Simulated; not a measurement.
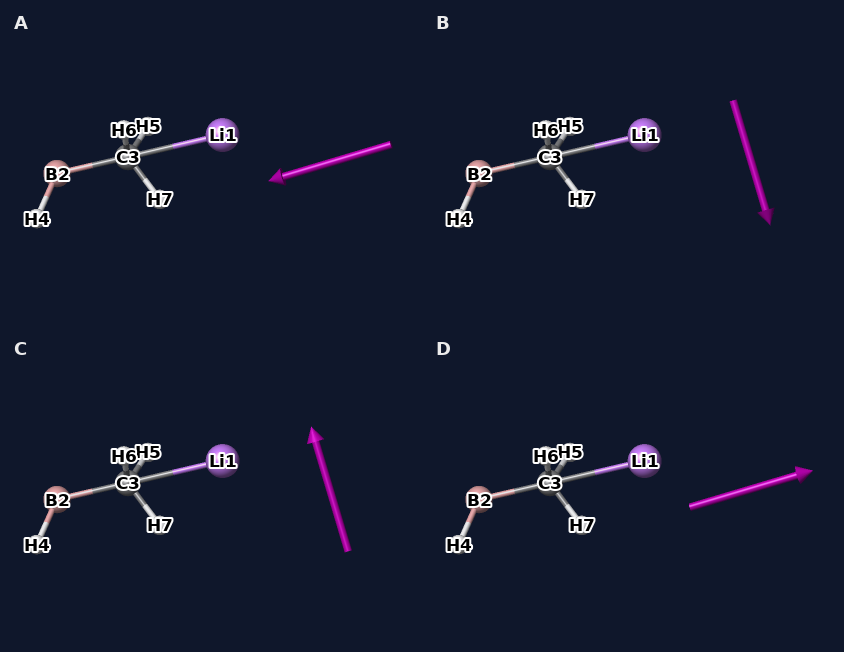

The same molecule four times, each with an arrow. The geometry was computed by an optimisation with PBE-D4/def2-SVP. No frequency run is at hand to confirm it as a minimum. Method: RKS PBE-D4/def2-SVP.

**Which arrow points along the dipole moment, from the negative to the positive end?**

D. The dipole moment is 4.55 D; it points from the side of H4 to the side of Li1 (the outermost atoms at the two ends).

Cost: the run behind this (7 atoms in its input) needed 16 s of wall time on 2 threads of Intel Xeon Platinum 8488C. The host was shared, so the time is rough. The program was a development build.
